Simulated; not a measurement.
**BeRhS3: a trial structure relaxed**

Aim: relax a trial structure of BeRhS3 and see where it ends.

Method: DFT PBE, scalar-relativistic, plane waves, PAW.

## (1) The starting structure

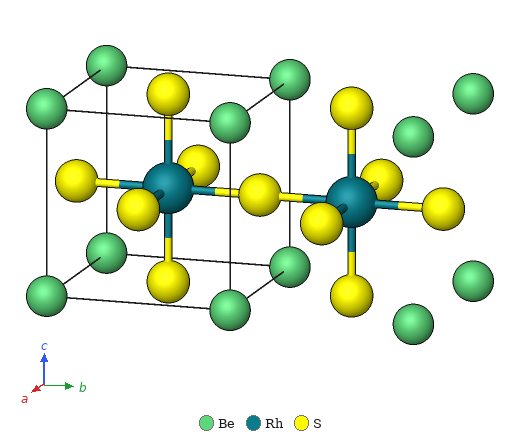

The starting structure, seen slightly off an axis (beryllium green, rhodium blue, sulfur yellow). 1×2×1 cells are drawn. Atoms on the faces are drawn again on the opposite ones.

As a file:

```cif
data_structure
_symmetry_space_group_name_H-M 'P 1'
_symmetry_Int_Tables_number 1
_cell_length_a 4.3667
_cell_length_b 4.3667
_cell_length_c 4.3667
_cell_angle_alpha 90.000
_cell_angle_beta 90.000
_cell_angle_gamma 90.000
_cell_volume 83.26
loop_
_atom_site_label
_atom_site_type_symbol
_atom_site_fract_x
_atom_site_fract_y
_atom_site_fract_z
_atom_site_occupancy
Be1 Be 0.00000 0.00000 0.00000 1
Rh1 Rh 0.50000 0.50000 0.50000 1
S1 S 0.00000 0.50000 0.50000 1
S2 S 0.50000 0.00000 0.50000 1
S3 S 0.50000 0.50000 0.00000 1
```

The cell is invented: species swapped into a database cell of LaBPd3 (Pm-3m, No. 221), with Be on the La sites, Rh on the B sites and S on the Pd sites. Lengths come from tabulated atomic sizes and are only a guess.

## (2) Probe: one point on a coarse mesh

The input, input.yaml:

```yaml
crystal:
  lattice:
    - [4.36668549, 0.0, 0.0]
    - [0.0, 4.36668549, 0.0]
    - [0.0, 0.0, 4.36668549]
  atoms:
    - { symbol: Be, position: [0.0, 0.0, 0.0] }
    - { symbol: Rh, position: [0.5, 0.5, 0.5], spin: 1.0 }
    - { symbol: S, position: [0.0, 0.5, 0.5] }
    - { symbol: S, position: [0.5, 0.0, 0.5] }
    - { symbol: S, position: [0.5, 0.5, 0.0] }
basis:
  ecutwfc: 420
kpoints:
  mp_grid: { grid: [4, 4, 4] }
hamiltonian:
  xc: pbe
scf:
  occupations: { method: gaussian, width: 0.1 }
  lower_state_search: "off"
output:
  forces: true
  stress: true
  eigenvalues: true
  populations: true
magnetization:
  spin_polarized: true
```

Command:

```console
$ dft run input.yaml --threads 1 --pin off --max-ram 2560MiB --backend cpu --events-out ev --progress --plain --runs-dir out
```

The program printed, cut to the lines that bear on the results:

```text
[...]
SCF converged after 19 iterations
Magnetization: 0.0000 μB (18.5000 up, 18.5000 down)
Absolute magnetization: 0.0000 μB (∫|ρ↑−ρ↓|, with the PAW one-centre terms)
Spin contamination: 0.0000 ħ² per cell (⟨S²⟩ above its minimum at these occupations)
Per-site moments (μB) at R_I (Å): [(1.4959182313559564e-6, 1.2736815800312598), (5.969756705865991e-6, 0.9006288823125002), (1.706781153877308e-6, 0.9006288823125002), (1.7067811539978017e-6, 0.9006288823125002), (1.7067811539756753e-6, 0.9006288823125002)]
Free energy (F): -9196.837760 eV
[...]
E sigma→0 (E₀):  -9196.819117 eV
Entropy (-TS):   -0.037285 eV (-7.457 meV/atom)
Fermi energy:    8.938251 eV
[...]
  atom   3  S      0.00000000     0.00000000    -0.00000000
  atom   4  S      0.00000000    -0.00000000    -0.00000000
  atom   5  S      0.00000000     0.00000000     0.00000000
[...]
--- Stress (GPa, compression-positive) ---
       20.656041      -0.000000       0.000000
       -0.000000      20.656041       0.000000
        0.000000       0.000000      20.656041
  P = ⅓ Tr σ = 20.6560 GPa (206.560 kbar)
--- Band table (eV; the first three rows and the last of 20) ---
[... band rows left out ...]
[...]
--- Löwdin populations: 5 sites ---
  site symbol       q [e]    m [muB]
     0     Be      0.9457     0.0000
     1     Rh     16.5661     0.0000
     2      S      6.3208     0.0000
     3      S      6.3208     0.0000
     4      S      6.3208     0.0000
  spilling = 0.014211 (of n_electrons = 37.000000)
```

Wall time 5.2 s (1 thread of AMD EPYC 7B13 (Zen 3), shared host); peak memory 0.4 GiB.

By site:

```tsv
atom	Löwdin electrons
Be1	0.95
Rh2	16.57
S3	6.32
S4	6.32
S5	6.32
```

The Löwdin counts miss 0.53 of the 37 electrons, which the atomic orbitals do not span, so they are no charges.

From the probe: pressure 20.7 GPa, largest force 0.00 eV/Å, gap on this mesh none (metal). A guess like this is first relaxed loosely on the coarse mesh.

## (3) A loose first relaxation

input.yaml, as its differences from that of step 2:

```diff
@@ -27 +27,6 @@
   spin_polarized: true
+relax:
+  adjacent_minimum: "off"
+  f_tol: 0.04
+  max_steps: 70
+  cell: { stress_tol: 0.4 }
```

Command:

```console
$ dft run input.yaml --threads 1 --pin off --max-ram 2560MiB --backend cpu --events-out ev --progress --plain --runs-dir out
```

The program printed:

```text
Warning: RAYON_NUM_THREADS=1 ignored (pool sized by the plan → 1); use --threads N
Engine: dft, x86_64-unknown-linux-gnu
Pseudopotentials: kind: paw
Pseudopotential: Be, paw, valence charge 2, recommended cutoff 420 eV (normal), Be.paw
Pseudopotential: Rh, paw, valence charge 17, recommended cutoff 420 eV (normal), Rh.paw
Pseudopotential: S, paw, valence charge 6, recommended cutoff 420 eV (normal), S.paw
Functional definition: PBE
  parameter kappa = 0.804
  parameter beta = 0.06672455060314922
  exchange = pbe_x(kappa = kappa, mu = beta*pi^2/3)
  correlation = pbe_c(beta = beta)
Crystal: 5 atoms, lattice volume = 83.264 Å³
Basis set: ecut = 420 eV, 1647 PW (Γ), exchange–correlation on 60×60×60 points (8 copies of the dense FFT grid, shifted against one another)
Bands: 24, of which v1, the nominal top of the filled ones, is band 19 counted from 1 (18 counted from 0)
Symmetry: 48 space group operations
Space group: Pm-3m (ITA 221), of the structure as read, at distance tolerance 4.4e-5 Å
Magnetic group: BNS 221.92 (UNI 1594), of the structure as read, at distance tolerance 4.4e-5 Å
k-points: 10 of 64
Non-local potential: Be, projectors of the file, l = 0: 2, l = 1: 2, l = 2: 1
Non-local potential: Rh, projectors of the file, l = 0: 3, l = 1: 2, l = 2: 2, l = 3: 1
Non-local potential: S, projectors of the file, l = 0: 2, l = 1: 2, l = 2: 2
PAW form: soft (Blöchl's): semilocal exchange-correlation on the pseudo side does not see the compensation charge
PAW one-centre angular grid: Be, 110 points (default); XC on 64 Gauss nodes
PAW one-centre angular grid: Rh, 590 points (default); XC on 64 Gauss nodes
PAW one-centre angular grid: S, 110 points (default); XC on 64 Gauss nodes
Starting moments: Σ|m| = 1 μB on 1 of 5 sites
Initial wavefunctions: pseudopotential atomic-orbital guess
Functional: x = pbe(κ = 0.804, μ = 0.2195149727645171), c = pbe(β = 0.06672455060314922)
SCF iter   1: F=—  HF=-9199.113141 eV  |F-HF|=—  |Δ(HF+E_count)|=         —  Δρ=7.92e-2 (↑7.92e-2 ↓4.38e-2)  dr2=1.75e1  dr2_m=3.33e-1  M=0.264 μB ∫|m|=0.385 μB  β_m=0.30  ethr=3.10e-3  ⟨swp⟩=5.7  Hψ=2214  notcnv=0
preconditioner: auto → Kerker (q_TF=auto, 2.383 Å⁻¹)  [metal: Δε(μ)=0.056 eV  Ē_g=8.369 eV  σ=0.100 eV  W_gap=0.31  n_scr=18 (ndim 8)  ℏωp=21.9 eV  f_vac=0.000  D(μ)=3.61/eV (n_scr^D=26)]
spin=Collinear: Kerker preconditioning applied to the charge; magnetization (m = ρ↑ − ρ↓) channel mixes plain (no charge-response kernel on spin).
SCF iter   2: F=—  HF=-9196.953510 eV  |F-HF|=—  |Δ(HF+E_count)|=    2.16e0  Δρ=2.15e-2 (↑1.65e-2 ↓2.15e-2)  dr2=7.80e-1  dr2_m=1.09e-1  M=0.610 μB ∫|m|=0.617 μB  β_m=0.30  ethr=3.10e-3  ⟨swp⟩=2.8  Hψ=1119  notcnv=0  defer=12
SCF iter   3: F=—  HF=-9196.898122 eV  |F-HF|=—  |Δ(HF+E_count)|=   5.54e-2  Δρ=1.64e-2 (↑1.20e-2 ↓1.64e-2)  dr2=4.60e-1  dr2_m=6.80e-2  M=0.583 μB ∫|m|=0.591 μB  β_m=0.30  ethr=2.11e-3  ⟨swp⟩=1.5  Hψ=564  notcnv=0  defer=9
SCF iter   4: F=—  HF=-9196.831595 eV  |F-HF|=—  |Δ(HF+E_count)|=   6.65e-2  Δρ=9.01e-3 (↑9.01e-3 ↓5.54e-3)  dr2=3.04e-2  dr2_m=3.67e-2  M=0.622 μB ∫|m|=0.622 μB  β_m=0.30  ethr=1.24e-3  ⟨swp⟩=2.6  Hψ=744  notcnv=0  defer=9
SCF iter   5: F=—  HF=-9196.829685 eV  |F-HF|=—  |Δ(HF+E_count)|=   1.91e-3  Δρ=6.30e-3 (↑5.07e-3 ↓6.30e-3)  dr2=1.00e-2  dr2_m=2.34e-2  M=0.608 μB ∫|m|=0.608 μB  β_m=0.30  ethr=8.21e-5  ⟨swp⟩=2.2  Hψ=884  notcnv=0  defer=10
SCF iter   6: F=—  HF=-9196.829741 eV  |F-HF|=—  |Δ(HF+E_count)|=   5.60e-5  Δρ=4.48e-3 (↑4.48e-3 ↓4.31e-3)  dr2=4.32e-4  dr2_m=1.45e-2  M=0.594 μB ∫|m|=0.594 μB  β_m=0.30  ethr=2.71e-5  ⟨swp⟩=1.8  Hψ=664  notcnv=0  defer=8
Mixer restart at iter 6: flushing history
spin-set hold released at iteration 6 (site moments contracting): the magnetisation degrees of freedom join the quasi-Newton model from the next iteration; the mixer history was flushed
SCF iter   7: F=—  HF=-9196.831838 eV  |F-HF|=—  |Δ(HF+E_count)|=   2.10e-3  Δρ=3.62e-3 (↑3.62e-3 ↓3.48e-3)  dr2=2.67e-4  dr2_m=9.48e-3  M=0.579 μB ∫|m|=0.579 μB  β_m=0.53  ethr=1.17e-6  ⟨swp⟩=2.1  Hψ=675  notcnv=0  defer=8
SCF iter   8: F=—  HF=-9196.835797 eV  |F-HF|=—  |Δ(HF+E_count)|=   3.96e-3  Δρ=1.19e-3 (↑1.03e-3 ↓1.19e-3)  dr2=5.76e-5  dr2_m=9.30e-4  M=0.505 μB ∫|m|=0.505 μB  β_m=0.82  ethr=7.21e-7  ⟨swp⟩=2.5  Hψ=872  notcnv=0  defer=8
SCF iter   9: F=—  HF=-9196.836630 eV  |F-HF|=—  |Δ(HF+E_count)|=   8.33e-4  Δρ=8.62e-4 (↑8.62e-4 ↓4.83e-4)  dr2=5.66e-4  dr2_m=2.88e-4  M=0.429 μB ∫|m|=0.429 μB  β_m=0.91  ethr=1.56e-7  ⟨swp⟩=2.6  Hψ=889  notcnv=0  defer=8
SCF iter  10: F=—  HF=-9196.836880 eV  |F-HF|=—  |Δ(HF+E_count)|=   2.50e-4  Δρ=8.08e-4 (↑3.82e-4 ↓8.08e-4)  dr2=5.95e-4  dr2_m=2.15e-4  M=0.399 μB ∫|m|=0.399 μB  β_m=0.96  ethr=1.56e-7  ⟨swp⟩=2.4  Hψ=869  notcnv=0  defer=8
SCF iter  11: F=—  HF=-9196.837491 eV  |F-HF|=—  |Δ(HF+E_count)|=   6.12e-4  Δρ=3.54e-4 (↑3.54e-4 ↓3.26e-4)  dr2=1.05e-6  dr2_m=8.76e-5  M=0.273 μB ∫|m|=0.273 μB  β_m=0.98  ethr=1.56e-7  ⟨swp⟩=2.5  Hψ=896  notcnv=0  defer=8
SCF iter  12: F=—  HF=-9196.837613 eV  |F-HF|=—  |Δ(HF+E_count)|=   1.21e-4  Δρ=1.89e-4 (↑1.63e-4 ↓1.89e-4)  dr2=2.88e-6  dr2_m=2.31e-5  M=0.144 μB ∫|m|=0.144 μB  β_m=0.99  ethr=2.85e-9  ⟨swp⟩=3.4  Hψ=1331  notcnv=0  defer=8
SCF iter  13: F=—  HF=-9196.837740 eV  |F-HF|=—  |Δ(HF+E_count)|=   1.27e-4  Δρ=8.59e-5 (↑5.46e-5 ↓8.59e-5)  dr2=4.60e-6  dr2_m=3.19e-6  M=0.052 μB ∫|m|=0.052 μB  β_m=0.99  ethr=2.85e-9  ⟨swp⟩=3.0  Hψ=1234  notcnv=0  defer=8
SCF iter  14: F=—  HF=-9196.837759 eV  |F-HF|=—  |Δ(HF+E_count)|=   1.88e-5  Δρ=2.13e-5 (↑2.13e-5 ↓1.45e-5)  dr2=8.96e-7  dr2_m=1.10e-7  M=0.003 μB ∫|m|=0.003 μB  β_m=1.00  ethr=2.85e-9  ⟨swp⟩=3.0  Hψ=1147  notcnv=0  defer=8
iter 15 did not close the SCF: its close was put off for a magnetic moment that had not settled (scf_convergence_deferred on its scf_iter line)
SCF iter  15: F=-9196.837759 eV  HF=-9196.837759 eV  |F-HF|=3.36e-8  |Δ(HF+E_count)|=   5.86e-7  Δρ=8.53e-6 (↑7.86e-6 ↓8.53e-6)  dr2=9.82e-8  dr2_m=3.71e-8  M=0.001 μB ∫|m|=0.001 μB  β_m=1.00  ethr=2.70e-10  ⟨swp⟩=5.5  Hψ=1929  notcnv=0
iter 16 did not close the SCF: its close was put off for a magnetic moment that had not settled (scf_convergence_deferred on its scf_iter line)
SCF iter  16: F=-9196.837760 eV  HF=-9196.837760 eV  |F-HF|=8.61e-9  |Δ(HF+E_count)|=   3.00e-7  Δρ=4.03e-6 (↑4.03e-6 ↓2.82e-6)  dr2=1.10e-8  dr2_m=7.50e-9  M=0.000 μB ∫|m|=0.000 μB  β_m=1.00  ethr=2.66e-10  ⟨swp⟩=2.4  Hψ=1761  notcnv=0
iter 17 did not close the SCF: its close was put off for a magnetic moment that had not settled (scf_convergence_deferred on its scf_iter line)
SCF iter  17: F=-9196.837760 eV  HF=-9196.837760 eV  |F-HF|=8.73e-10  |Δ(HF+E_count)|=   4.44e-8  Δρ=1.16e-6 (↑6.88e-7 ↓1.16e-6)  dr2=1.84e-9  dr2_m=3.77e-10  M=0.000 μB ∫|m|=0.000 μB  β_m=1.00  ethr=2.98e-11  ⟨swp⟩=2.0  Hψ=1531  notcnv=0
iter 18 did not close the SCF: its close was put off for a magnetic moment that had not settled (scf_convergence_deferred on its scf_iter line)
SCF iter  18: F=-9196.837760 eV  HF=-9196.837760 eV  |F-HF|=3.60e-10  |Δ(HF+E_count)|=   1.68e-9  Δρ=5.30e-7 (↑4.13e-7 ↓5.30e-7)  dr2=4.49e-10  dr2_m=8.53e-11  M=-0.000 μB ∫|m|=0.000 μB  β_m=1.00  ethr=4.96e-12  ⟨swp⟩=1.0  Hψ=1327  notcnv=0
SCF iter  19: F=-9196.837760 eV  HF=-9196.837760 eV  |F-HF|=1.82e-12  |Δ(HF+E_count)|=  6.37e-11  Δρ=4.57e-8 (↑4.57e-8 ↓2.85e-8)  dr2=3.31e-12  dr2_m=5.23e-13  M=0.000 μB ∫|m|=0.000 μB  ethr=1.21e-12  ⟨swp⟩=1.0  Hψ=1356  notcnv=0
WARN: the starting moments were not kept: the SCF closed with an absolute magnetisation of 1.7e-5 μB, where they sum to 1 μB in size (1 site). That is at most 0.1 of that sum. Measured as dr2_m measures the in/out step, that magnetisation stands 3.9e-11 eV from none, at or under the dr2_threshold of 1.0e-7 eV: it is no larger than a step whose dr2_m would equal this threshold. The system may hold no moment; this SCF shows only that its start led to no more than that. To try another start: raise the starting moments (crystal.atoms[].spin, magnetization.per_species, magnetization.initial_magnetization, or on a non-collinear deck that types none of these the spinor_matrix: blocks that start its atoms; where the total moment is fixed, keep their sum and leave initial_magnetization as it is; typed ones take the place of any that the run laid by itself, positive ones on a crystal's lanthanoids without a Hubbard term where scf.initial_density.shell_occupations: [] is typed) or, if the notice of its spin-set hold's release reads "site moments contracting" or "site moments show no strong build", lengthen the hold (scf.mixing.spin_hold: { on: { confirm: 4 } }). Each may lead to a state that holds a moment. A second SCF, from the converged charge density, with the starting moments and any scf.initial_density.shell_occupations laid on it anew, would have followed, and was not run: the deck does not ask for one (magnetization.retry_lost_moments is false, the default). To let it run, set magnetization.retry_lost_moments: true and run the deck again, where that key's refused combinations let it; where memory then withholds it, that run's warning says so.
SCF 1 converged in 19 iterations: F = -9196.837760 eV  dr2 = 3.31e-12
relax step   1: F+E_penalty+E_count = -9196.83775970 eV  Δ(F+E_penalty+E_count) = +0.000e0 eV  max|allowed force component| = 9.766e-29 eV/Å  Δτ_max = 0.0000 Å  P = +20.656 GPa  Ω = 83.264 Å³  (19 SCF iters, dr2 threshold 1.00e-7 eV, accepted)
[... 26 lines left out ...]
relax step   2: F+E_penalty+E_count = -9197.68481522 eV  Δ(F+E_penalty+E_count) = -8.471e-1 eV  max|allowed force component| = 3.606e-29 eV/Å  Δτ_max = 0.0000 Å  P = +2.510 GPa  Ω = 96.170 Å³  energy of the carried Pulay correction = -2.993e-3 eV  (12 SCF iters, dr2 threshold 5.00e-7 eV, accepted)
[... 21 lines left out ...]
relax step   3: F+E_penalty+E_count = -9197.70436650 eV  Δ(F+E_penalty+E_count) = -1.955e-2 eV  max|allowed force component| = 7.060e-30 eV/Å  Δτ_max = 0.0000 Å  P = +0.571 GPa  Ω = 98.275 Å³  energy of the carried Pulay correction = -3.441e-3 eV  (10 SCF iters, dr2 threshold 5.00e-7 eV, accepted)
[... 21 lines left out ...]
relax step   4: F+E_penalty+E_count = -9197.70540261 eV  Δ(F+E_penalty+E_count) = -1.036e-3 eV  max|allowed force component| = 1.635e-29 eV/Å  Δτ_max = 0.0000 Å  P = -0.018 GPa  Ω = 98.964 Å³  energy of the carried Pulay correction = -3.586e-3 eV  (10 SCF iters, dr2 threshold 5.00e-7 eV, accepted)
[... 14 lines left out ...]
relax step   5: F+E_penalty+E_count = -9197.71037623 eV  Δ(F+E_penalty+E_count) = -4.974e-3 eV  max|allowed force component| = 2.004e-29 eV/Å  Δτ_max = 0.0000 Å  P = +0.038 GPa  Ω = 98.964 Å³  stress off target by 3.85e-2 GPa  SCF on the basis re-selected at this cell (its energy is not comparable with the rows above)  (7 SCF iters)
basis re-selected at this cell: Δ(F+E_penalty+E_count) = -4.974e-3 eV, ΔP = +0.056 GPa vs the last step (what re-selecting the basis moved, of the pressure what is left beyond the Pulay correction that the steps carried, after the strain that the cell walked since its last selection, with what the two solves' SCF thresholds leave and, on support functions, any second-order correction that the steps lacked; it is no measure of the basis error at this ecutwfc). The dense FFT grid was sized anew with the basis: this SCF ran on 32×32×32 points, the steps before it on 30×30×30, so part of this shift can come from that change (see relax.cell in the input reference). This SCF's stress stands 3.85e-2 GPa from its target on what of the cell is left free (relax.cell.stress_tol is 4.00e-1 GPa) and its largest allowed force component is 2.00e-29 eV/Å (relax.f_tol is 4.00e-2 eV/Å): within both
SCF converged after 7 iterations
Magnetization: -0.0000 μB (18.5000 up, 18.5000 down)
Absolute magnetization: 0.0000 μB (∫|ρ↑−ρ↓|, with the PAW one-centre terms)
Spin contamination: 0.0000 ħ² per cell (⟨S²⟩ above its minimum at these occupations)
Per-site moments (μB) at R_I (Å): [(1.1725627139123298e-6, 1.349173110699623), (-6.656271845301129e-6, 0.9540094555702521), (-2.6851699809523387e-6, 0.9540094555702521), (-2.6851699809136437e-6, 0.9540094555702521), (-2.6851699811846455e-6, 0.9540094555702521)]
Free energy (F): -9197.710376 eV
Harris-Foulkes:  -9197.710376 eV  (|F-HF|=1.25e-9)
Internal energy: -9197.676507 eV  (E = F + TS)
E sigma→0 (E₀):  -9197.693442 eV
Entropy (-TS):   -0.033869 eV (-6.774 meV/atom)
Fermi energy:    6.508228 eV
--- Per-component energies (eV) ---
  E_band       = -334.682122
  E_kinetic    = 902.890005
  E_local      = -3886.626981  (includes V_loc(G=0)·N_el)
  E_nonlocal   = 446.137361
  E_hartree    = 1521.748396
  E_xc         = -526.303553
  E_vxc        = -553.034491  (∫ρ·V_xc dr)
  E_paw        = -5447.144360  (= ΣΔE_a)
  E_vpaw       = -287.543557  (= ΣTr[D̂ρ^β])
  E_aug_tail   = 0.000861  (compensation charges beyond the density's cutoff)
  E_ewald      = -2208.378237
  E_smearing   = -0.033869  (= −TS)
  E_closure    = 0.000000  (closes the sum)
  Σ components = -9197.710376   (vs F -9197.710376, Δ=0.00e0)
--- Forces (eV/Å), atoms counted from 1 ---
  atom   1  Be     0.00000000    -0.00000000     0.00000000
  atom   2  Rh     0.00000000     0.00000000     0.00000000
  atom   3  S      0.00000000    -0.00000000    -0.00000000
  atom   4  S      0.00000000     0.00000000     0.00000000
  atom   5  S      0.00000000     0.00000000     0.00000000
  max |Σ_I F_I| component: 2.60e-29 eV/Å
--- Stress (GPa, compression-positive) ---
        0.038457      -0.000000      -0.000000
       -0.000000       0.038457      -0.000000
       -0.000000      -0.000000       0.038457
  P = ⅓ Tr σ = 0.0385 GPa (0.385 kbar)
--- Band table (eV; the first three rows and the last of 20) ---
  k-point 0 ↑: bands = ["-72.2703", "-40.1982", "-40.1982", "-40.1982", "-7.2309", "-5.4900", "-5.4900", "2.3169", "2.3169", "2.3169", "3.8011", "3.8011", "3.8011", "5.3253", "5.3253", "5.4887", "5.5534", "5.5534", "5.5534", "6.0860", "6.0860", "6.0860", "11.3020", "11.3020"]
  k-point 1 ↑: bands = ["-72.2702", "-40.1990", "-40.1982", "-40.1982", "-6.9949", "-5.5391", "-5.4722", "1.3641", "2.4109", "2.4109", "3.3706", "3.3706", "3.8121", "3.8720", "5.2096", "5.3684", "5.9018", "5.9018", "6.3049", "6.3049", "6.6508", "7.3459", "10.3694", "10.7624"]
  k-point 2 ↑: bands = ["-72.2702", "-40.1999", "-40.1982", "-40.1982", "-6.6934", "-5.6460", "-5.4542", "0.6738", "2.5796", "2.5796", "2.9747", "2.9747", "3.1331", "3.8232", "4.9601", "5.3540", "6.0381", "6.0381", "6.6211", "6.6211", "7.7501", "8.0093", "9.3041", "10.3919"]
  k-point 9 ↓: bands = ["-72.2702", "-40.1998", "-40.1998", "-40.1998", "-5.4663", "-5.4663", "-5.4663", "0.0458", "0.8859", "0.8859", "1.2795", "1.2795", "1.2795", "5.3119", "6.0638", "6.0638", "6.0638", "7.0763", "7.0763", "7.0763", "11.6692", "11.6692", "11.6692", "11.8624"]
--- Relaxed structure (4 steps of the walk, 4 accepted, 1 SCFs on fresh bases) ---
  F+E_penalty+E_count = -9197.71037623 eV   max|allowed force component| = 2.004e-29 eV/Å   (the final SCF, on the basis selected at the relaxed cell)
  cell:  # Å, volume = 98.9638 Å³
    - [4.625500390643646, -1.823614916091664e-33, 1.3802497934775189e-33]
    - [-1.823614916091664e-33, 4.625500390643646, 1.2839532962581572e-34]
    - [1.6370404527291505e-33, -1.2839532962581572e-34, 4.625500390643646]
  atoms:
    - { symbol: Be, position: [-1.0153355986576162e-35, 1.1715410753139831e-36, -1.4242264053599007e-36] }
    - { symbol: Rh, position: [0.5, 0.5, 0.5] }
    - { symbol: S, position: [-7.856216623100962e-36, 0.5, 0.5] }
    - { symbol: S, position: [0.5, 1.51611197989284e-36, 0.5] }
    - { symbol: S, position: [0.5, 0.5, 4.1348508542764145e-37] }
--- Löwdin populations: 5 sites ---
  site symbol       q [e]    m [muB]
     0     Be      1.0017     0.0000
     1     Rh     16.5406    -0.0000
     2      S      6.3437    -0.0000
     3      S      6.3437    -0.0000
     4      S      6.3437    -0.0000
  spilling = 0.011532 (of n_electrons = 37.000000)
```

Run time: 17 s. Hardware: 1 thread of AMD EPYC 7B13 (Zen 3), shared host; peak memory 0.43 GiB.

Step by step:

| step | energy from step 1 (eV/cell) | largest force component (eV/Å) | pressure (GPa) | volume (Å³) |
| --- | --- | --- | --- | --- |
| 1 | 0.0000 | 0.0000 | 20.66 | 83.26 |
| 2 | -0.8471 | 0.0000 | 2.51 | 96.17 |
| 3 | -0.8666 | 0.0000 | 0.57 | 98.28 |
| 4 | -0.8676 | 0.0000 | -0.02 | 98.96 |
| 5 | -0.8726 | 0.0000 | 0.04 | 98.96 |

Step 1 is the start. Step 5 repeats the geometry before it on a plane-wave basis chosen anew for that cell, so its energy need not be comparable with the rows above.

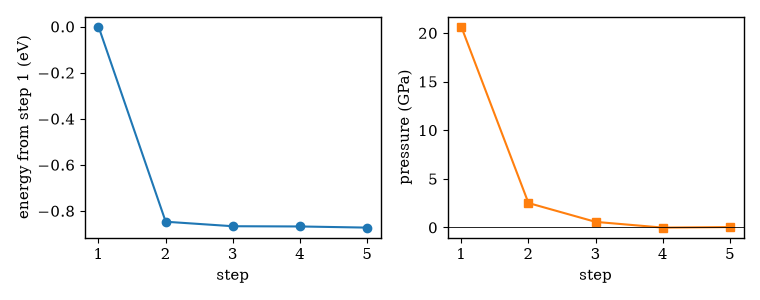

Energy and pressure along the relaxation.

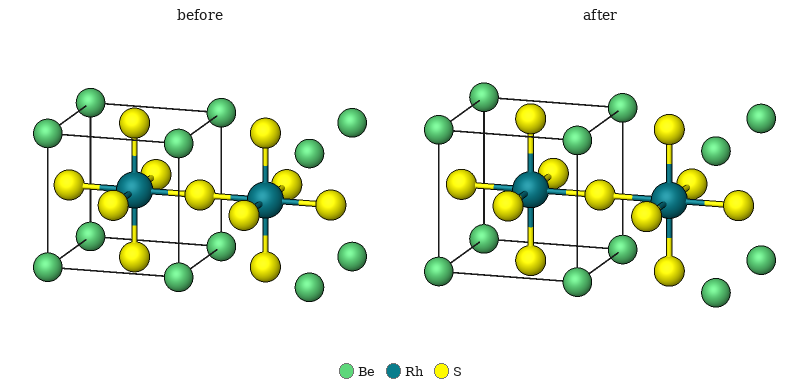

Before and after, at one scale.

|  | before | after | change |
| --- | --- | --- | --- |
| a (Å) | 4.367 | 4.626 | +5.9 % |
| b (Å) | 4.367 | 4.626 | +5.9 % |
| c (Å) | 4.367 | 4.626 | +5.9 % |
| volume (Å³/atom) | 16.65 | 19.79 | +18.9 % |
| shortest distance (Å) | 2.183 | 2.313 | +5.9 % |
| space group (0.01 Å) | Pm-3m | Pm-3m | same |

The run keeps the 48 symmetry operations of the start, so it could not have lowered the symmetry.

By site:

```tsv
atom	Löwdin electrons
Be1	1.00
Rh2	16.54
S3	6.34
S4	6.34
S5	6.34
```

The Löwdin counts miss 0.43 of the 37 electrons, which the atomic orbitals do not span, so they are no charges.

[end of part 1 of 2]
